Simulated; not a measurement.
**Alloy of AlN and BN (3 of 48 Al sites exchanged), 96 atoms**

Aim: relax the alloy cell and compare the gap by PBEsol.

Program: an electronic-structure code, PAW, plane waves. These are calculated values, not measurements.

### 1 The system as built

96 atoms (45 Al, 48 N, 3 B); a = 9.238 Å, b = 10.668 Å, c = 9.873 Å, α = 90.00°, β = 90.00°, γ = 90.00°. All atoms were shaken off their sites by about 0.02 Å along each axis.

Plan of the steps: (2) PBEsol cell relaxation at the single k point (¼, ¼, ¼), on 1 × NVIDIA H100 80GB HBM3 with 2 threads of AMD EPYC 7R13.

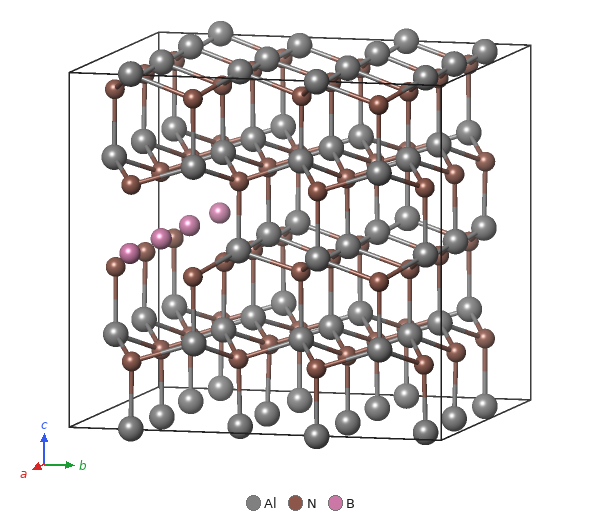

Start, viewed slightly off an axis; aluminium grey, nitrogen brown, boron pink. Atoms on faces are repeated.

### 2 Relaxing cell and atoms with PBEsol

The input, in.yaml:

```yaml
crystal:
  lattice:
    - [9.238341, 0.000000, 0.000000]
    - [0.000000, 10.667517, 0.000000]
    - [0.000000, 0.000000, 9.873429]
  atoms:
    - { symbol: Al, position: [0.164434, 0.081629, 0.247273] }
    - { symbol: Al, position: [0.168030, 0.081473, 0.749685] }
    - { symbol: Al, position: [0.996795, 0.334782, 0.247897] }
    - { symbol: Al, position: [0.996793, 0.333405, 0.745691] }
    - { symbol: Al, position: [0.501038, 0.081151, 0.250277] }
    - { symbol: Al, position: [0.499622, 0.079617, 0.751914] }
    - { symbol: Al, position: [0.334476, 0.334081, 0.245683] }
    - { symbol: Al, position: [0.330255, 0.333359, 0.748344] }
    - { symbol: Al, position: [0.165804, 0.581562, 0.247529] }
    - { symbol: Al, position: [0.166087, 0.583350, 0.745586] }
    - { symbol: Al, position: [0.002380, 0.835163, 0.249676] }
    - { symbol: Al, position: [0.000806, 0.833174, 0.747488] }
    - { symbol: Al, position: [0.835865, 0.086003, 0.246731] }
    - { symbol: Al, position: [0.830997, 0.080758, 0.745335] }
    - { symbol: Al, position: [0.670249, 0.335590, 0.249661] }
    - { symbol: Al, position: [0.666475, 0.333944, 0.749290] }
    - { symbol: Al, position: [0.496603, 0.582760, 0.246442] }
    - { symbol: Al, position: [0.502845, 0.585196, 0.751599] }
    - { symbol: Al, position: [0.331156, 0.835442, 0.248598] }
    - { symbol: Al, position: [0.334973, 0.833344, 0.750905] }
    - { symbol: Al, position: [0.828617, 0.582969, 0.250037] }
    - { symbol: Al, position: [0.832148, 0.582497, 0.753371] }
    - { symbol: Al, position: [0.664786, 0.835123, 0.252342] }
    - { symbol: Al, position: [0.666567, 0.830887, 0.747700] }
    - { symbol: Al, position: [0.999718, 0.165977, 0.002054] }
    - { symbol: Al, position: [0.330616, 0.165586, 0.003046] }
    - { symbol: Al, position: [0.168655, 0.414065, 0.497341] }
    - { symbol: Al, position: [0.167310, 0.418698, 0.996573] }
    - { symbol: Al, position: [0.998990, 0.667876, 0.499262] }
    - { symbol: Al, position: [0.003561, 0.666255, 0.999185] }
    - { symbol: Al, position: [0.665552, 0.168826, 0.997535] }
    - { symbol: Al, position: [0.493227, 0.414845, 0.501446] }
    - { symbol: Al, position: [0.501823, 0.412277, 0.995971] }
    - { symbol: Al, position: [0.335898, 0.668574, 0.499152] }
    - { symbol: Al, position: [0.329675, 0.666871, 0.001643] }
    - { symbol: Al, position: [0.167232, 0.914051, 0.500612] }
    - { symbol: Al, position: [0.166339, 0.916309, 0.997880] }
    - { symbol: Al, position: [0.832860, 0.415155, 0.494384] }
    - { symbol: Al, position: [0.831652, 0.419142, 0.999202] }
    - { symbol: Al, position: [0.666538, 0.669689, 0.496763] }
    - { symbol: Al, position: [0.667468, 0.668911, 0.999404] }
    - { symbol: Al, position: [0.498890, 0.917677, 0.500257] }
    - { symbol: Al, position: [0.503265, 0.915014, 0.001152] }
    - { symbol: Al, position: [0.834732, 0.918182, 0.501079] }
    - { symbol: Al, position: [0.833227, 0.918002, 0.000148] }
    - { symbol: N, position: [0.000489, 0.168509, 0.191755] }
    - { symbol: N, position: [0.998436, 0.166588, 0.689397] }
    - { symbol: N, position: [0.336525, 0.165951, 0.186929] }
    - { symbol: N, position: [0.331518, 0.167285, 0.688130] }
    - { symbol: N, position: [0.166028, 0.417704, 0.192938] }
    - { symbol: N, position: [0.167191, 0.415826, 0.690427] }
    - { symbol: N, position: [0.002954, 0.665708, 0.190131] }
    - { symbol: N, position: [0.998715, 0.667817, 0.689165] }
    - { symbol: N, position: [0.668204, 0.167476, 0.187170] }
    - { symbol: N, position: [0.667586, 0.166633, 0.687963] }
    - { symbol: N, position: [0.495611, 0.417237, 0.191167] }
    - { symbol: N, position: [0.500880, 0.414773, 0.690847] }
    - { symbol: N, position: [0.336697, 0.666199, 0.190112] }
    - { symbol: N, position: [0.334025, 0.664475, 0.692491] }
    - { symbol: N, position: [0.167586, 0.917176, 0.188834] }
    - { symbol: N, position: [0.168787, 0.918219, 0.687830] }
    - { symbol: N, position: [0.837731, 0.416267, 0.189062] }
    - { symbol: N, position: [0.831317, 0.416671, 0.688847] }
    - { symbol: N, position: [0.664325, 0.666823, 0.187714] }
    - { symbol: N, position: [0.665401, 0.665613, 0.687488] }
    - { symbol: N, position: [0.497470, 0.919195, 0.187389] }
    - { symbol: N, position: [0.501749, 0.915875, 0.689791] }
    - { symbol: N, position: [0.832604, 0.913322, 0.190420] }
    - { symbol: N, position: [0.833162, 0.915838, 0.689747] }
    - { symbol: N, position: [0.169601, 0.081133, 0.441038] }
    - { symbol: N, position: [0.167936, 0.083834, 0.941189] }
    - { symbol: N, position: [0.002576, 0.333453, 0.436590] }
    - { symbol: N, position: [0.002746, 0.333585, 0.938768] }
    - { symbol: N, position: [0.496868, 0.083842, 0.440142] }
    - { symbol: N, position: [0.497265, 0.082408, 0.941850] }
    - { symbol: N, position: [0.335153, 0.334207, 0.435461] }
    - { symbol: N, position: [0.334081, 0.331840, 0.941322] }
    - { symbol: N, position: [0.168087, 0.579757, 0.439388] }
    - { symbol: N, position: [0.167661, 0.582438, 0.938411] }
    - { symbol: N, position: [0.003240, 0.834008, 0.440506] }
    - { symbol: N, position: [0.001490, 0.832412, 0.939396] }
    - { symbol: N, position: [0.835289, 0.085503, 0.436683] }
    - { symbol: N, position: [0.836335, 0.083641, 0.937491] }
    - { symbol: N, position: [0.665901, 0.337101, 0.440070] }
    - { symbol: N, position: [0.671232, 0.332512, 0.938693] }
    - { symbol: N, position: [0.498817, 0.583116, 0.439586] }
    - { symbol: N, position: [0.499719, 0.584390, 0.936822] }
    - { symbol: N, position: [0.338672, 0.835152, 0.439194] }
    - { symbol: N, position: [0.332032, 0.831788, 0.937874] }
    - { symbol: N, position: [0.835976, 0.583102, 0.441320] }
    - { symbol: N, position: [0.834791, 0.585462, 0.936107] }
    - { symbol: N, position: [0.668783, 0.835537, 0.438602] }
    - { symbol: N, position: [0.665884, 0.831806, 0.938085] }
    - { symbol: B, position: [0.995701, 0.162841, 0.495665] }
    - { symbol: B, position: [0.329404, 0.162052, 0.498170] }
    - { symbol: B, position: [0.661717, 0.166162, 0.499265] }
  symmetry: { detect: false }
kpoints:
  mp_grid: { grid: [1, 1, 1], shift: [0.25, 0.25, 0.25] }
hamiltonian:
  xc: pbesol
scf:
  occupations: { method: fermi_dirac, width: 0.01 }
relax:
  f_tol: 0.03
  max_steps: 80
  escape_saddle: false
  adjacent_minimum: "off"
  cell: { fix: [alpha, beta, gamma] }
output:
  forces: true
  eigenvalues: true
  populations: true
```

Command:

```
$ dft run in.yaml --threads 2 --pin off --max-ram 30400MiB --runs-dir r --events-out ev --progress --plain --backend cuda --devices 0, --max-vram 18GiB
```

The log of the run:

```text
Pseudopotentials: kind: paw
Functional definition: PBEsol
  exchange = pbesol_x
  correlation = pbesol_c
Crystal: 96 atoms, lattice volume = 973.028 Å³
Basis set: ecut = 420 eV, 19025 PW (Γ), exchange–correlation on 128×144×144 points (8 copies of the dense FFT grid, shifted against one another)
Bands: 288, of which v1, the nominal top of the filled ones, is band 192 counted from 1 (191 counted from 0)
Symmetry: 1 space group operations
k-points: 1
Non-local potential: Al, projectors of the file, l = 0: 2, l = 1: 2, l = 2: 1
Non-local potential: N, projectors of the file, l = 0: 2, l = 1: 2, l = 2: 1
Non-local potential: B, projectors of the file, l = 0: 2, l = 1: 2, l = 2: 1
PAW form: soft (Blöchl's): semilocal exchange-correlation on the pseudo side does not see the compensation charge
PAW frozen core: Al, regenerated for the run's functional, and the local potential with it (the file was generated under x = pbe(κ = 0.804, μ = 0.2195149727645171), c = pbe(β = 0.06672455060314922))
PAW frozen core: N, regenerated for the run's functional, and the local potential with it (the file was generated under x = pbe(κ = 0.804, μ = 0.2195149727645171), c = pbe(β = 0.06672455060314922))
PAW frozen core: B, regenerated for the run's functional, and the local potential with it (the file was generated under x = pbe(κ = 0.804, μ = 0.2195149727645171), c = pbe(β = 0.06672455060314922))
PAW one-centre angular grid: Al, 110 points (default); XC on 64 Gauss nodes
PAW one-centre angular grid: N, 110 points (default); XC on 64 Gauss nodes
PAW one-centre angular grid: B, 110 points (default); XC on 64 Gauss nodes
Initial density: superposition of atomic densities (neutral atoms: chi_scale 0, normalization atom), corrected by the library's trained network
Initial wavefunctions: pseudopotential atomic-orbital guess
Functional: x = pbesol(κ = 0.804, μ = 0.12345679012345678), c = pbesol(β = 0.046)
SCF iter   1: F=—  HF=-42358.645451 eV  |F-HF|=—  |Δ(HF+E_count)|=         —  Δρ=1.03e-2  dr2=1.12e0  ethr=1.77e-3  ⟨swp⟩=6.0  Hψ=1311  notcnv=0  defer=39
preconditioner: auto → Resta (q_TF=auto, 2.337 Å⁻¹)  ε∞=4.2  [insulator: Δε(μ)=4.579 eV  Ē_g=13.027 eV  σ=0.010 eV  W_gap=1.00  n_scr=206 (ndim 8)  ℏωp=23.3 eV  f_vac=0.000  D(μ)=0.00/eV (n_scr^D=0)  ε∞_Penn≈4.2]
SCF iter   2: F=—  HF=-42358.345988 eV  |F-HF|=—  |Δ(HF+E_count)|=   2.99e-1  Δρ=3.23e-3  dr2=1.38e-1  ethr=2.92e-4  ⟨swp⟩=3.0  Hψ=494  notcnv=0  defer=90
[... 3 lines of SCF cycles left out ...]
SCF iter   6: F=—  HF=-42358.308177 eV  |F-HF|=—  |Δ(HF+E_count)|=   1.32e-3  Δρ=1.05e-5  dr2=1.04e-6  ethr=5.32e-9  ⟨swp⟩=2.0  Hψ=480  notcnv=0  defer=90
SCF iter   7: F=-42358.308177 eV  HF=-42358.308177 eV  |F-HF|=2.95e-8  |Δ(HF+E_count)|=   1.38e-7  Δρ=2.38e-6  dr2=6.84e-8  ethr=2.60e-11  ⟨swp⟩=15.0  Hψ=1665  notcnv=0
SCF 1 converged in 7 iterations: F = -42358.308177 eV  dr2 = 6.84e-8
relax step   1: F+E_penalty+E_count = -42358.30817690 eV  Δ(F+E_penalty+E_count) = +0.000e0 eV  max|allowed force component| = 3.232e0 eV/Å  Δτ_max = 0.0000 Å  P = +2.317 GPa  Ω = 973.028 Å³  fix = [alpha, beta, gamma]  reactions: alpha +0.196, beta -0.378, gamma -0.092 GPa/rad  (7 SCF iters, dr2 threshold 1.00e-7 eV, accepted)
[... from here on, the SCF cycles and remarks between the steps are left out, and one step in 2 is shown ...]
relax step   2: F+E_penalty+E_count = -42362.52806973 eV  Δ(F+E_penalty+E_count) = -4.220e0 eV  max|allowed force component| = 2.016e0 eV/Å  Δτ_max = 0.1872 Å  P = +1.293 GPa  Ω = 970.608 Å³  energy of the carried Pulay correction = +7.978e-3 eV  fix = [alpha, beta, gamma]  reactions: alpha -0.277, beta -0.263, gamma -0.110 GPa/rad  (7 SCF iters, dr2 threshold 9.60e-6 eV, accepted)
relax step   4: F+E_penalty+E_count = -42363.92452446 eV  Δ(F+E_penalty+E_count) = -5.144e-1 eV  max|allowed force component| = 3.122e-1 eV/Å  Δτ_max = 0.1068 Å  P = +0.115 GPa  Ω = 975.599 Å³  energy of the carried Pulay correction = -8.455e-3 eV  fix = [alpha, beta, gamma]  reactions: alpha -0.469, beta +0.410, gamma +0.448 GPa/rad  (6 SCF iters, dr2 threshold 9.60e-6 eV, accepted)
relax step   6: F+E_penalty+E_count = -42364.35762909 eV  Δ(F+E_penalty+E_count) = -1.578e-1 eV  max|allowed force component| = 7.412e-1 eV/Å  Δτ_max = 0.0827 Å  P = -0.195 GPa  Ω = 981.563 Å³  energy of the carried Pulay correction = -2.799e-2 eV  fix = [alpha, beta, gamma]  reactions: alpha -0.615, beta +1.050, gamma +1.142 GPa/rad  (6 SCF iters, dr2 threshold 9.60e-6 eV, accepted)
relax step   8: F+E_penalty+E_count = -42364.64842540 eV  Δ(F+E_penalty+E_count) = -1.823e-1 eV  max|allowed force component| = 1.124e-1 eV/Å  Δτ_max = 0.0935 Å  P = +0.124 GPa  Ω = 982.849 Å³  energy of the carried Pulay correction = -3.218e-2 eV  fix = [alpha, beta, gamma]  reactions: alpha -0.689, beta +1.274, gamma +1.412 GPa/rad  (6 SCF iters, dr2 threshold 9.60e-6 eV, accepted)
relax step  10: F+E_penalty+E_count = -42364.69144724 eV  Δ(F+E_penalty+E_count) = -3.794e-2 eV  max|allowed force component| = 1.285e-2 eV/Å  Δτ_max = 0.0000 Å  P = +0.072 GPa  Ω = 983.458 Å³  fix = [alpha, beta, gamma]  reactions: alpha -0.681, beta +1.303, gamma +1.417 GPa/rad  stress off target by 1.09e-1 GPa on what of the cell is left free  SCF on the basis re-selected at this cell (its ener [...]
relax step  12: F+E_penalty+E_count = -42364.69265664 eV  Δ(F+E_penalty+E_count) = -2.163e-3 eV  max|allowed force component| = 1.731e-3 eV/Å  Δτ_max = 0.0000 Å  P = +0.001 GPa  Ω = 983.802 Å³  fix = [alpha, beta, gamma]  reactions: alpha -0.679, beta +1.307, gamma +1.422 GPa/rad  stress off target by 3.37e-3 GPa on what of the cell is left free  SCF on the basis re-selected at this cell (its ener [...]
SCF converged after 5 iterations
Free energy (F): -42364.692657 eV
Harris-Foulkes:  -42364.692657 eV  (|F-HF|=7.28e-12)
Internal energy: -42364.692657 eV  (E = F + TS)
E sigma→0 (E₀):  -42364.692657 eV
Fermi energy:    9.755501 eV
--- Per-component energies (eV) ---
  E_band       = 662.013193
  E_kinetic    = 7686.927698
  E_local      = -10901.226416  (includes V_loc(G=0)·N_el)
  E_nonlocal   = 2676.756505
  E_hartree    = 3746.318600
  E_xc         = -4804.569486
  E_vxc        = -5176.873882  (∫ρ·V_xc dr)
  E_paw        = -26594.240399  (= ΣΔE_a)
  E_vpaw       = -1116.212488  (= ΣTr[D̂ρ^β])
  E_aug_tail   = 0.004526  (compensation charges beyond the density's cutoff)
  E_ewald      = -14176.917818
  E_core_change = 2.254132  (= ΣΔE_core)
  E_smearing   = -0.000000  (= −TS)
  E_closure    = 0.000000  (closes the sum)
  Σ components = -42364.692657   (vs F -42364.692657, Δ=0.00e0)
--- Forces (eV/Å), atoms counted from 1 ---
  atom   1  Al    -0.00013445    -0.00008475    -0.00032004
  atom   2  Al    -0.00009427     0.00099624    -0.00011404
[... 33 atoms left out ...]
  atom  36  Al     0.00002470    -0.00173133    -0.00041212
[... 5 atoms left out ...]
  atom  42  Al     0.00057292    -0.00102988    -0.00020817
[... 4 atoms left out ...]
  atom  47  N      0.00138426     0.00018453     0.00102861
[... 3 atoms left out ...]
  atom  51  N     -0.00003690    -0.00119173    -0.00024839
[... 5 atoms left out ...]
  atom  57  N      0.00006550    -0.00146073    -0.00021606
[... 12 atoms left out ...]
  atom  70  N      0.00002763     0.00155146    -0.00049147
[... 11 atoms left out ...]
  atom  82  N     -0.00120329     0.00038615    -0.00089701
[... 11 atoms left out ...]
  atom  94  B     -0.00062186     0.00113694     0.00129149
[... 2 atoms left out ...]
  max |Σ_I F_I| component: 5.22e-5 eV/Å
--- Stress (GPa, compression-positive) ---
        0.003372      -1.421816      -1.306999
       -1.421814       0.000285       0.679488
       -1.307005       0.679491      -0.001658
  P = ⅓ Tr σ = 0.0007 GPa (0.007 kbar)
--- Band table (eV) ---
[... 1 line left out ...]
--- Relaxed structure (10 steps of the walk, 10 accepted, 2 SCFs on fresh bases) ---
  F+E_penalty+E_count = -42364.69265664 eV   max|allowed force component| = 1.731e-3 eV/Å   (the final SCF, on the basis selected at the relaxed cell)
  cell:  # Å, volume = 983.8023 Å³
    - [9.33946468350676, 6.729848476803983e-112, 1.4807232892085196e-112]
    - [7.770959421581277e-112, 10.68959614969282, 7.456092585218373e-112]
    - [1.5825153309070086e-112, 6.901062426952781e-112, 9.85427247674365]
  atoms:
    - { symbol: Al, position: [0.1760164484453871, 0.08648677102295006, 0.25614006670450634] }
    - { symbol: Al, position: [0.1598875435421421, 0.0861619361154667, 0.7330040951029164] }
[... 94 atoms left out ...]
--- Löwdin populations: 96 sites ---
  site symbol       q [e]
     0     Al      1.9212
     1     Al      1.9020
[... 94 atoms left out ...]
  spilling = 0.007971 (of n_electrons = 384.000000)
```

It took 81 s on 1 × NVIDIA H100 80GB HBM3 with 2 threads of AMD EPYC 7R13, shared host; peak host memory 1.4 GiB.

Step by step (solves on a freshly chosen basis count as rows, and their energies jump a little):

```
accepted step  energy change (eV)  largest force component (eV/Å)  SCF cycles  pressure (GPa)
            1               0.000                           3.232           7            2.32
            2              -4.220                           2.016           7            1.29
            3              -5.102                           1.299           6            0.74
            4              -5.616                           0.312           6            0.12
            5              -5.892                           0.658           7            0.30
            6              -6.049                           0.741           6           -0.20
            7              -6.158                           1.096           6           -0.77
            8              -6.340                           0.112           6            0.12
            9              -6.345                           0.013           6            0.00
           10              -6.383                           0.013           5            0.07
           11              -6.382                           0.002           6            0.00
           12              -6.384                           0.002           5            0.00
```

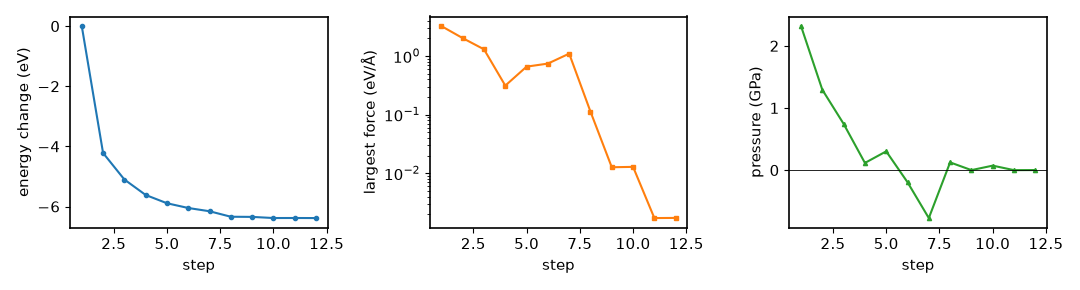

Energy, largest force component and pressure along the relaxation.

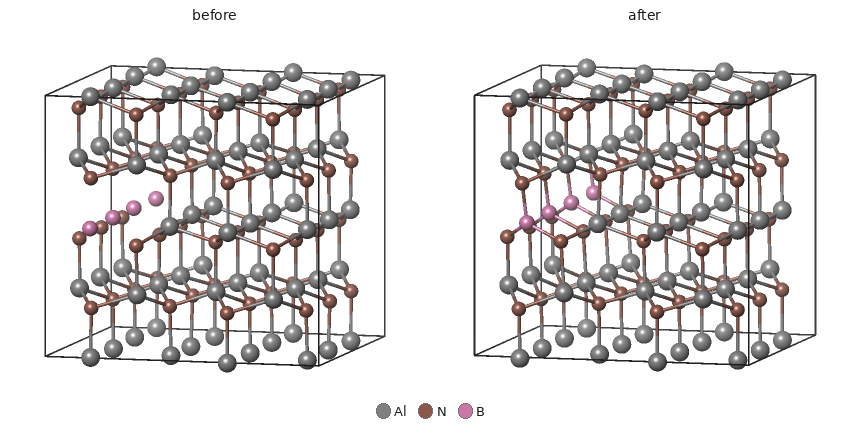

Before and after, at one scale.

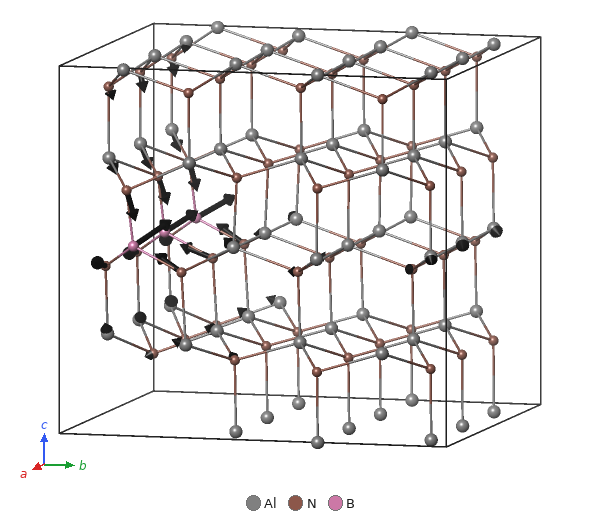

The relaxed cell; black arrows show the larger shifts of the atoms, drawn 4 times longer.

|  | before | after | change |
| --- | --- | --- | --- |
| a (Å) | 9.238 | 9.339 | +1.09 % |
| b (Å) | 10.668 | 10.690 | +0.21 % |
| c (Å) | 9.873 | 9.854 | -0.19 % |
| volume (Å³/atom) | 10.136 | 10.248 | +1.11 % |

Bond lengths by pair after relaxation (within a distance cut, which drops stretched bonds):

```
pair  count  mean (Å)  spread (Å)  least   most
Al–N    180     1.893       0.016  1.857  1.941
 B–N      9     1.516       0.054  1.440  1.556
```

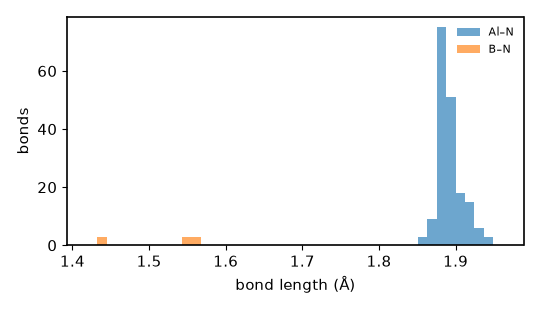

Spread of the bond lengths.

At the single k point (¼, ¼, ¼) the filled levels end at 7.670 eV and the empty ones begin at 11.841 eV, a spacing of 4.17 eV.

### 3 Results

```
             level        time  top filled to lowest empty (eV)
PBEsol, relaxation  81 s (GPU)                             4.17
```

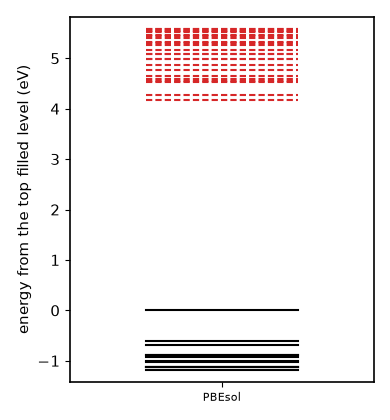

Levels near the gap by PBEsol: filled black, empty red and dashed.

| quantity | value |
| --- | --- |
| relaxation | 12 recorded steps, 6.38 eV gained |
| largest shift | 0.45 Å (N74) |
| relaxed cell | a = 9.339 Å, b = 10.690 Å, c = 9.854 Å, α = 90.00°, β = 90.00°, γ = 90.00° |
| mean bonds | Al–N 1.893, B–N 1.516 Å |

Relaxation gains 6.38 eV, with shifts up to 0.45 Å (N74), while the volume changes by +1.1 %. The mean lengths of the listed bonds run from B–N 1.52 Å to Al–N 1.89 Å. With one k point the spacing samples only the states that fold onto it, so it can exceed the gap over the zone.
